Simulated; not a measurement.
A series of calculations on BPH4OCl2

Part 1: Relaxation

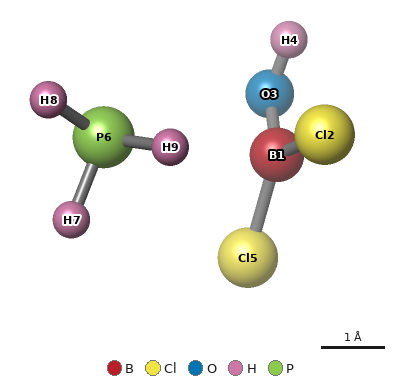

This is the input geometry for a relaxation of BPH$_{4}$OCl$_{2}$. Style: ball-and-stick. Shown at a tilt.

The run was meant to prepare an end point of a later path (reaction) calculation, from a guessed geometry; whether the relaxed structure still is that end point isn't judged here.

Level of theory: RKS BLYP-D4/def2-SVP.

Input
```yaml
crystal:
  periodic: [false, false, false]
  atoms:
    - { symbol: B, position_ang: [-0.048451, -0.526032, -0.181944] }
    - { symbol: Cl, position_ang: [0.053169, -1.114665, 1.555472] }
    - { symbol: O, position_ang: [1.061655, -0.386176, -0.93284] }
    - { symbol: H, position_ang: [1.884812, -0.573579, -0.440985] }
    - { symbol: Cl, position_ang: [-1.637187, -0.27238, -0.912372] }
    - { symbol: P, position_ang: [-0.258038, 2.376361, 0.939773] }
    - { symbol: H, position_ang: [-1.64091, 2.769737, 0.885843] }
    - { symbol: H, position_ang: [0.086973, 3.400164, 1.895118] }
    - { symbol: H, position_ang: [-0.480923, 1.379171, 1.935335] }
basis:
  gaussian: { orbitals: def2-SVP }
hamiltonian:
  xc: blyp
  dispersion: d4
relax:
  f_tol: 0.03
  max_steps: 50
```

Run as
```bash
dft run input.yaml --threads 2 --pin off --max-ram 3072MiB --backend cpu --events-out ev --progress --plain --runs-dir out
```

Question: Predict the outcome.

Answer: The largest move after the best rigid fit is that of H9, 0.94 Å. By element the largest moves are H 0.94 Å, Cl 0.53 Å, P 0.34 Å, B 0.24 Å, O 0.22 Å. Near-neighbour distances that change, for instance: B1–Cl2 1.837 → 1.787 Å, P6–H9 1.427 → 1.439 Å, B1–Cl5 1.767 → 1.775 Å. The energy falls by 0.148 eV in 19 accepted moves (22 points after the start). The largest force component goes from 0.69 to 0.022 eV/Å. The line search rejected the trial steps at points 11, 16, 18 of the run, counted from 0. The forces were under the threshold at step 10 (counted from 0), but the run went on from there. The run took 35 s on 2 threads of Arm Neoverse V2 (shared host), peak memory 0.15 GiB.

The structure at the end:

```xyz
9

B     0.0673   -0.7319   -0.1849
Cl    0.4550   -1.4343    1.4117
O     1.0211   -0.4966   -1.1131
H     1.9205   -0.7061   -0.7949
Cl   -1.6194   -0.3675   -0.6005
P    -0.2678    2.3738    1.2811
H    -1.2171    3.0859    0.4657
H    -0.0469    3.5053    2.1485
H    -1.2916    1.8241    2.1298
```

After the run, drawn alike:

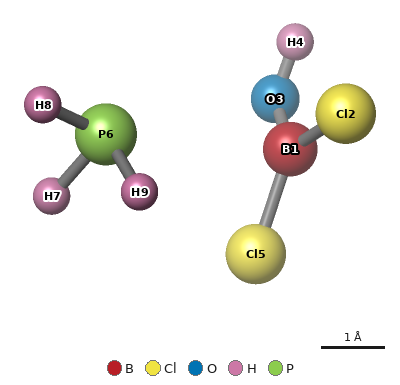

Limits of the set-up: the start holds two separate molecules, 2.6 Å apart at their closest, whose relative position is a soft coordinate.

Part 2: Relaxation

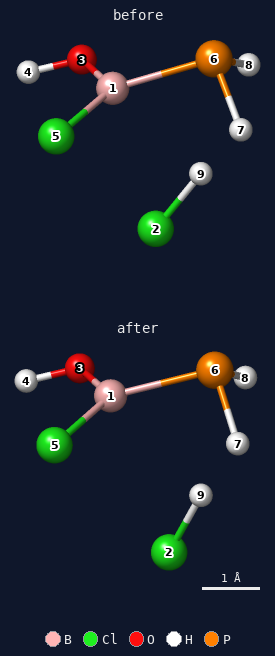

The structure of BPH₄OCl₂ before (top) and after (bottom) a relaxation, at one scale.

A ball-and-stick model, seen from a free direction.

The run was meant to prepare an end point of a later path (reaction) calculation, from a guessed geometry; whether the relaxed structure still is that end point isn't judged here.

All numbers below come from an electronic-structure code, RKS BLYP-D4/def2-SVP.

The input:
```yaml
crystal:
  periodic: [false, false, false]
  atoms:
    - { symbol: B, position_ang: [-0.071086, 0.581653, -0.30207] }
    - { symbol: Cl, position_ang: [-0.321259, -0.51196, 2.554805] }
    - { symbol: O, position_ang: [1.204288, 0.12606, -0.308206] }
    - { symbol: H, position_ang: [1.293617, -0.788307, -0.643877] }
    - { symbol: Cl, position_ang: [-1.412532, -0.377247, -1.011398] }
    - { symbol: P, position_ang: [-0.380139, 2.428175, 0.136415] }
    - { symbol: H, position_ang: [-1.579527, 2.2773, 0.906691] }
    - { symbol: H, position_ang: [0.512156, 2.552166, 1.256346] }
    - { symbol: H, position_ang: [-0.224419, 0.76476, 2.154695] }
basis:
  gaussian: { orbitals: def2-SVP }
hamiltonian:
  xc: blyp
  dispersion: d4
relax:
  f_tol: 0.03
  max_steps: 50
```

Run as
```bash
dft run input.yaml --threads 2 --pin off --max-ram 3072MiB --backend cpu --events-out ev --progress --plain --runs-dir out
```

Q: What changed between the two?

A: The largest move after the best rigid fit is that of Cl2, 0.34 Å. Largest moves by element: Cl 0.34 Å, H 0.15 Å, B 0.12 Å, O 0.09 Å, P 0.04 Å. Among the contacts that change: Cl2–H9 1.341 → 1.306 Å, B1–P6 1.923 → 1.945 Å. After 6 accepted moves (7 points after the start) the energy has fallen by 1.67 kcal/mol. The largest force component goes from 0.83 to 0.022 eV/Å. The line search rejected the trial step at point 2 of the run, counted from 0. Cost: 15 s on 2 threads of Arm Neoverse V2, on a shared host, peak memory 0.15 GiB.

Part 3: Path

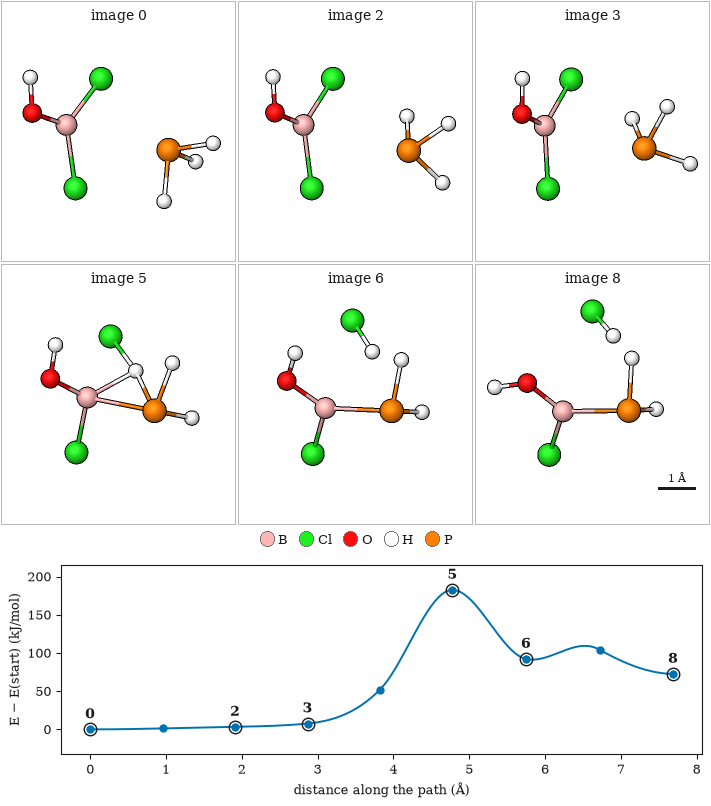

A search for the minimum-energy path of BPH4OCl2, made up at the start of BHOCl2 and PH3 by the nudged elastic band. Images are numbered from 0 (start) to 8 (end). Style: ball-and-stick. Shown from a free direction.

Level of theory: RKS BLYP-D4/def2-SVP. Settings: 7 movable images; climbing image; force threshold 0.03 eV/Å; iteration limit 60; starting path through a guess of the saddle point.

> What happens along the path, and what is the barrier?

The path has more than one stage, and so few images may leave a stage unresolved. Breaking: B–Cl (1.79 → 3.48 Å), H–P (1.44 → 2.77 Å). Forming: B–P (3.45 → 1.95 Å), Cl–H (3.77 → 1.31 Å). The energy climbs by 182.6 kJ/mol to image 5 and then falls by 110.0 kJ/mol, so the end point sits at +72.6 kJ/mol. The profile has 2 maxima (images 5, 7) with a dip at image 6 (+92.1 kJ/mol), so the process runs in steps. The band converged in 29 iterations. The largest component of the band force went from 9.2 to 0.016 eV/Å. The climbing image converged on the top of the path. Its vibrational analysis gives one imaginary mode (719i cm⁻¹), as a transition state must have.

Limits of the set-up: the start holds two separate molecules, 3.5 Å apart at their closest, whose relative position is a soft coordinate.

Cost: 4.9 min on 2 threads of Arm Neoverse V2, on a shared host, peak memory 0.14 GiB.
